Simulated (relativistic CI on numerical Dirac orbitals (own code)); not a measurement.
Relativistic CI calculation, with input and output: Ra¹⁴⁺

- system: Ra¹⁴⁺.
- method: Dirac-Coulomb-Breit CI, KLI orbitals optimised for each configuration, model QED (radiative potential, 1s self-energy scaled to tabulated hydrogen-like ionisation energies) (relativistic CI on numerical Dirac orbitals, in-house)

### Input file
```
atom Ra  Z=88  charge=14  electrons=74
nucleus A=226  rms_radius_fm=5.7211
hamiltonian dirac-coulomb  breit=on  qed=on  c_scale=1
orbitals kli  potential=per-configuration
slater_scale 1
correlation none
mixing on
configurations
  [Xe] 4f14 5d6
  [Xe] 4f14 5d5 5f
  [Kr] 4d10 4f14 5s2 5p5 5d7
  [Xe] 4f14 5d5 6s
  [Kr] 4d10 4f14 5s2 5p4 5d8
  [Xe] 4f14 5d5 6p
  [Xe] 4f14 5d4 6s2
  [Xe] 4f14 5d5 5g
  [Kr] 4d10 4f14 5s 5p6 5d7
  [Xe] 4f14 5d4 5f 6s
  [Xe] 4f14 5d5 6d
  [Xe] 4f14 5d5 7s
  [Kr] 4d10 4f14 5p6 5d8
  [Kr] 4d10 4f14 5s 5p6 5d5 6s2
  [Kr] 4d10 4f14 5s 5p6 5d6 6s
  [Kr] 4d10 4f14 5p6 5d7 6s
end
```

Hardware: 1 CPU thread, shared host.

The program writes its results to a structured record and prints no log; tables and figures of this report are taken from that record.

### The lowest 30 levels

| Configuration | Level | E (cm⁻¹) | LS purity (%) | Landé g | Lifetime (s; – stable or not computed) |
| --- | --- | --- | --- | --- | --- |
| 5d⁶ | [(5d₅/₂)²] J = 4 | 0 | 47 | 1.323 | – |
| 5d⁶ | [(5d₅/₂)²] J = 2 | 10,200 | 43 | 1.339 | 8.1×10² |
| 5d⁶ | [(5d₅/₂)²] J = 0 | 30,030 | 42 | – | 9.2×10⁰ |
| 5d⁶ | [(5d₃/₂)³ (5d₅/₂)³] J = 3 | 39,760 | 75 | 1.409 | 5.5×10⁻⁴ |
| 5d⁶ | [(5d₃/₂)³ (5d₅/₂)³] J = 1 | 45,960 | 60 | 1.377 | 5.6×10⁻⁴ |
| 5d⁶ | [(5d₃/₂)³ (5d₅/₂)³] J = 4 | 47,800 | 36 | 1.147 | 4.6×10⁻⁴ |
| 5d⁶ | [(5d₃/₂)³ (5d₅/₂)³] J = 5 | 61,200 | 59 | 1.130 | 2.0×10⁻³ |
| 5d⁶ | [(5d₃/₂)³ (5d₅/₂)³] J = 6 | 63,050 | 73 | 1.120 | 5.8×10⁰ |
| 5d⁶ | [(5d₃/₂)³ (5d₅/₂)³] J = 2 | 67,600 | 50 | 0.941 | 5.9×10⁻⁴ |
| 5d⁶ | [(5d₃/₂)³ (5d₅/₂)³] J = 3 | 69,730 | 30 | 1.047 | 6.6×10⁻⁴ |
| 5d⁶ | J = 2 (even, mixed) | 83,610 | 34 | 1.199 | 4.8×10⁻⁴ |
| 5d⁶ | ³P₀ | 85,830 | 83 | – | 1.2×10⁻³ |
| 5d⁶ | [(5d₃/₂)³ (5d₅/₂)³] J = 1 | 86,810 | 48 | 1.020 | 7.1×10⁻⁴ |
| 5d⁶ | [(5d₃/₂)³ (5d₅/₂)³] J = 4 | 89,030 | 40 | 1.035 | 3.8×10⁻³ |
| 5d⁶ | [(5d₃/₂)² (5d₅/₂)⁴] J = 2 | 94,510 | 41 | 1.371 | 2.5×10⁻⁴ |
| 5d⁶ | [(5d₃/₂)³ (5d₅/₂)³] J = 3 | 94,780 | 51 | 1.084 | 9.6×10⁻⁴ |
| 5d⁶ | [(5d₃/₂)² (5d₅/₂)⁴] J = 0 | 97,970 | 50 | – | 1.7×10⁻⁴ |
| 5d⁶ | [(5d₃/₂)² (5d₅/₂)⁴] J = 4 | 105,400 | 42 | 1.092 | 2.1×10⁻⁴ |
| 5d⁶ | [(5d₃/₂)² (5d₅/₂)⁴] J = 3 | 110,600 | 32 | 1.196 | 2.3×10⁻⁴ |
| 5d⁶ | [(5d₃/₂)² (5d₅/₂)⁴] J = 5 | 112,600 | 59 | 1.101 | 4.2×10⁻⁴ |
| 5d⁶ | [(5d₃/₂)² (5d₅/₂)⁴] J = 3 | 119,200 | 49 | 0.943 | 3.6×10⁻⁴ |
| 5d⁶ | [(5d₃/₂)² (5d₅/₂)⁴] J = 6 | 121,100 | 73 | 1.044 | 5.7×10⁻⁴ |
| 5d⁶ | [(5d₃/₂)² (5d₅/₂)⁴] J = 1 | 125,600 | 58 | 1.100 | 2.9×10⁻⁴ |
| 5d⁶ | [(5d₃/₂)² (5d₅/₂)⁴] J = 2 | 130,200 | 35 | 1.059 | 3.1×10⁻⁴ |
| 5d⁶ | [(5d₃/₂)² (5d₅/₂)⁴] J = 4 | 131,200 | 57 | 1.061 | 3.9×10⁻⁴ |
| 5d⁶ | [(5d₃/₂)² (5d₅/₂)⁴] J = 2 | 146,100 | 75 | 0.822 | 2.1×10⁻⁴ |
| 5d⁶ | [(5d₃/₂)² (5d₅/₂)⁴] J = 4 | 152,500 | 63 | 1.161 | 2.6×10⁻⁴ |
| 5d⁶ | [5d₃/₂ (5d₅/₂)⁵] J = 1 | 153,700 | 69 | 1.500 | 8.5×10⁻⁵ |
| 5d⁶ | [5d₃/₂ (5d₅/₂)⁵] J = 4 | 179,000 | 53 | 1.024 | 1.2×10⁻⁴ |
| 5d⁶ | [(5d₃/₂)² (5d₅/₂)⁴] J = 2 | 181,800 | 78 | 1.056 | 2.7×10⁻⁴ |

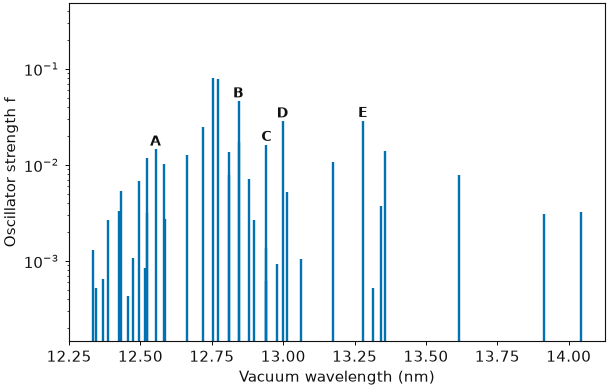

Absorption lines from the lowest level (oscillator strengths f) for Ra¹⁴⁺. A: 5p⁶ 5d⁵ 5f J = 5 (odd, mixed, level 176) ← 5p⁶ 5d⁶ [(5d₅/₂)²] J = 4, 12.55 nm, f = 0.015; B: 5p⁶ 5d⁵ 6p J = 5 (odd, mixed, level 149) ← 5p⁶ 5d⁶ [(5d₅/₂)²] J = 4, 12.84 nm, f = 0.046; C: 5p⁶ 5d⁵ 6p [(5d₃/₂)³ (5d₅/₂)² 6p₁/₂] J = 5 ← 5p⁶ 5d⁶ [(5d₅/₂)²] J = 4, 12.94 nm, f = 0.016; D: 5p⁶ 5d⁵ 6p [(5d₃/₂)³ (5d₅/₂)² 6p₁/₂] J = 3 ← 5p⁶ 5d⁶ [(5d₅/₂)²] J = 4, 13.00 nm, f = 0.029; E: 5p⁶ 5d⁵ 5f J = 3 (odd, mixed, level 121) ← 5p⁶ 5d⁶ [(5d₅/₂)²] J = 4, 13.28 nm, f = 0.029. The strongest lettered line, B, lies in the extreme ultraviolet region.

### Key numbers

```tsv
quantity	value
outcome	converged
lowest level	5p⁶ 5d⁶ [(5d₅/₂)²] J = 4
first excited level	5p⁶ 5d⁶ [(5d₅/₂)²] J = 2, 10,197 cm⁻¹
ionisation energy	298.810 eV
levels computed	2842
SCF iterations	139
wall time	2.3 s
```

### Remarks

Caveats: only a limited list of configurations is included, so lower levels can be missing; only lines among the lowest 200 of 2842 levels are drawn, so those from 5p⁵ 5d⁷, 5p⁶ 5d⁵ 5f and 5p⁶ 5d⁵ 6p are incomplete.
